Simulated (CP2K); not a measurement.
**AM1 run of C3H5N (isocyanoethane)**

Aim: the vertical ionisation energy of C3H5N (isocyanoethane) at AM1, from 2 runs. 

The calculation is run with CP2K 2026.2.

11 further runs of the same task are left out: 7 that didn't finish, 4 set aside as unsound or not needed.

## (1) The structure to begin with

C3H5N: 9 atoms, total charge 0, spin state singlet. SMILES: `[C-]#[N+]CC`. The shape is that of a PBE0-D4/def2-TZVP optimisation.

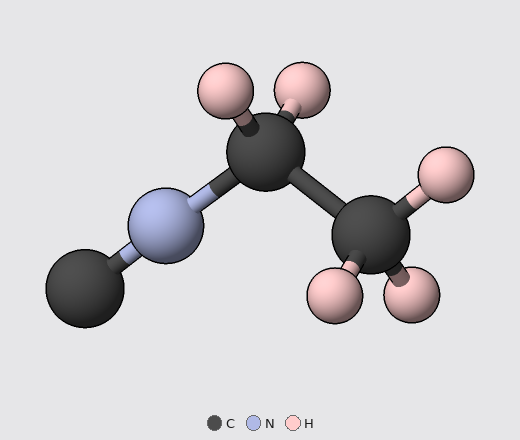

Viewed from a chosen angle; carbon dark grey, nitrogen light blue, hydrogen pink.

## (2) The energy at AM1

Contents of gas.inp:

```
&GLOBAL
  PROJECT_NAME gas
  RUN_TYPE ENERGY
  PRINT_LEVEL MEDIUM
&END GLOBAL
&FORCE_EVAL
  METHOD Quickstep
  &DFT
    &QS
      METHOD AM1
      EPS_DEFAULT 1.0E-10
      &SE
        &COULOMB
          CUTOFF [angstrom] 50
          RC_RANGE [angstrom] 0
        &END COULOMB
        &EXCHANGE
          CUTOFF [angstrom] 50
          RC_RANGE [angstrom] 0
        &END EXCHANGE
      &END SE
    &END QS
    # cluster boundary conditions
    &POISSON
      PERIODIC NONE
      POISSON_SOLVER ANALYTIC
    &END POISSON
    &SCF
      SCF_GUESS ATOMIC
      EPS_SCF 1.0E-06
      MAX_SCF 80
      ADDED_MOS 2
      &DIAGONALIZATION
        ALGORITHM STANDARD
      &END DIAGONALIZATION
      &MIXING
        METHOD DIRECT_P_MIXING
        ALPHA 0.4
      &END MIXING
    &END SCF
    # extra output
    &PRINT
      &MOMENTS
        PERIODIC F
        REFERENCE COM
        MAX_MOMENT 1
      &END MOMENTS
      &MO ON
        ENERGIES T
        OCCUPATION_NUMBERS T
        NDIGITS 6
        &EACH
          QS_SCF 0
        &END EACH
        ADD_LAST NUMERIC
      &END MO
      &HIRSHFELD OFF
      &END HIRSHFELD
    &END PRINT
  &END DFT
  &SUBSYS
    # box in angstrom
    &CELL
      ABC 14.8 15 15.8
      PERIODIC NONE
    &END CELL
    &COORD
      C      8.802605     7.549735     6.006580
      N      8.428935     7.756535     7.090020
      C      7.952115     7.983095     8.404600
      C      6.845315     7.013735     8.777070
      H      8.797785     7.889245     9.090800
      H      7.599235     9.016075     8.461850
      H      7.201595     5.983925     8.730600
      H      5.997395     7.116065     8.098710
      H      6.504635     7.218645     9.793420
    &END COORD
  &END SUBSYS
&END FORCE_EVAL
```

Launch:

```
$ OMP_NUM_THREADS=1 cp2k.psmp gas.inp > gas.out
```

What it wrote:

```text
CP2K| version string:                                       CP2K version 2026.2
[...]
 GLOBAL| Method name                                                        CP2K
[...]
 GLOBAL| Run type                                                         ENERGY
[...]
                             - Atoms:                                          9
[...]
                             - Spherical basis functions:                     21
[...]
 Number of electrons:                                                         22
[...]
     1 P_Mix/Diag. 0.40E+00    0.0     0.86104506       -17.4198998328 -1.74E+01
[...]
    15 DIIS/Diag.  0.25E-06    0.0     0.00000045       -24.1891380727 -6.59E-12
  *** SCF run converged in    15 steps ***
  Core-core repulsion energy [eV]:                           1325.80612191015553
  Core Hamiltonian energy [eV]:                             -1024.44687891640729
  Two-electron integral energy [eV]:                        -1919.15832849927051
  Electronic energy [eV]:                                   -1984.02604316604243
  Total energy [eV]:                                         -658.21992125588702
  Atomic reference energy [eV]:                               660.26565885019113
  Heat of formation [kcal/mol]:                                47.17583338269795
[...]
 SE_DIPOLE| Moment [Debye]          1.12699283      -0.36554241      -2.80292065
 SE_DIPOLE| Derivative [a.u.]       0.00000000       0.00000000       0.00000000
 ENERGY| Total FORCE_EVAL ( QS ) energy [hartree]            -24.189138072714954
[...]
```

Wall time 0.22 s (1 thread of Arm Neoverse V2, shared host).

## (3) The doublet cation at the same level

Contents of calc.inp:

```
&GLOBAL
   PROJECT_NAME calc
   RUN_TYPE ENERGY
   PRINT_LEVEL MEDIUM
&END GLOBAL

&FORCE_EVAL
   METHOD QUICKSTEP
   &DFT
      CHARGE 1
      MULTIPLICITY 2
      UNRESTRICTED_KOHN_SHAM T
      &QS
         METHOD AM1
         EPS_DEFAULT 1.0E-10
         &SE
            &COULOMB
               CUTOFF [angstrom] 50
               RC_RANGE [angstrom] 0
            &END COULOMB
            &EXCHANGE
               CUTOFF [angstrom] 50
               RC_RANGE [angstrom] 0
            &END EXCHANGE
         &END SE
      &END QS
      &POISSON
         PERIODIC NONE
         POISSON_SOLVER ANALYTIC
      &END POISSON
      &SCF
         SCF_GUESS ATOMIC
         EPS_SCF 1.0E-06
         MAX_SCF 80
         ADDED_MOS 2
         &DIAGONALIZATION
            ALGORITHM STANDARD
         &END DIAGONALIZATION
         &MIXING
            METHOD DIRECT_P_MIXING
            ALPHA 0.4
         &END MIXING
      &END SCF
      &PRINT
         &MOMENTS
            PERIODIC F
            REFERENCE COM
            MAX_MOMENT 1
         &END MOMENTS
         &MO ON
            ENERGIES T
            OCCUPATION_NUMBERS T
            NDIGITS 6
            &EACH
               QS_SCF 0
            &END EACH
            ADD_LAST NUMERIC
         &END MO
         &HIRSHFELD OFF
         &END HIRSHFELD
      &END PRINT
   &END DFT
   &SUBSYS
      &CELL
         ABC 14.8 15 15.8
         PERIODIC NONE
      &END CELL
      &COORD
         C      8.802605     7.549735     6.006580
         N      8.428935     7.756535     7.090020
         C      7.952115     7.983095     8.404600
         C      6.845315     7.013735     8.777070
         H      8.797785     7.889245     9.090800
         H      7.599235     9.016075     8.461850
         H      7.201595     5.983925     8.730600
         H      5.997395     7.116065     8.098710
         H      6.504635     7.218645     9.793420
      &END COORD
   &END SUBSYS
&END FORCE_EVAL
```

Launch:

```
$ OMP_NUM_THREADS=1 cp2k.psmp calc.inp > calc.out
```

What it wrote:

```text
CP2K| version string:                                       CP2K version 2026.2
[...]
 GLOBAL| Method name                                                        CP2K
[...]
 GLOBAL| Run type                                                         ENERGY
[...]
                             - Atoms:                                          9
[...]
                             - Spherical basis functions:                     21
[...]
 Number of electrons:                                                         11
[...]
     1 P_Mix/Diag. 0.40E+00    0.0     0.44861658       -16.9939008657 -1.70E+01
[...]
    18 DIIS/Diag.  0.53E-06    0.0     0.00000095       -23.7683588441 -4.61E-11
  *** SCF run converged in    18 steps ***
  Core-core repulsion energy [eV]:                           1325.80612191015553
  Core Hamiltonian energy [eV]:                              -999.86309357519076
  Two-electron integral energy [eV]:                        -1945.42592896366727
  Electronic energy [eV]:                                   -1972.57605805702474
  Total energy [eV]:                                         -646.76993614686887
  Atomic reference energy [eV]:                               660.26565885019113
  Heat of formation [kcal/mol]:                               311.21878358381434
[...]
 SE_DIPOLE| Moment [Debye]          0.36993163      -1.21156370      -2.87658049
 SE_DIPOLE| Derivative [a.u.]       0.00000000       0.00000000       0.00000000
 ENERGY| Total FORCE_EVAL ( QS ) energy [hartree]            -23.768358844088574
[...]
```

Run time: 0.24 s. Hardware: 1 thread of Arm Neoverse V2, shared host.

## (4) Summary of results

At AM1:

```
                                          quantity           value
                       singlet C3H5N: total energy    -24.18914 Eh
                      singlet C3H5N: dipole moment          3.04 D
                        singlet C3H5N: HOMO energy       -11.81 eV
                        singlet C3H5N: LUMO energy         2.09 eV
                      singlet C3H5N: HOMO–LUMO gap        13.90 eV
                  singlet C3H5N: heat of formation   47.2 kcal/mol
                      doublet cation: total energy    -23.76836 Eh
doublet cation: HOMO energy (highest over α and β)       -18.10 eV
 doublet cation: LUMO energy (lowest over α and β)       -11.09 eV
                 doublet cation: heat of formation  311.2 kcal/mol
vertical ionisation energy (to the doublet cation)       11.450 eV
```

**Reading.** The vertical ionisation energy comes to 11.45 eV (1105 kJ/mol).
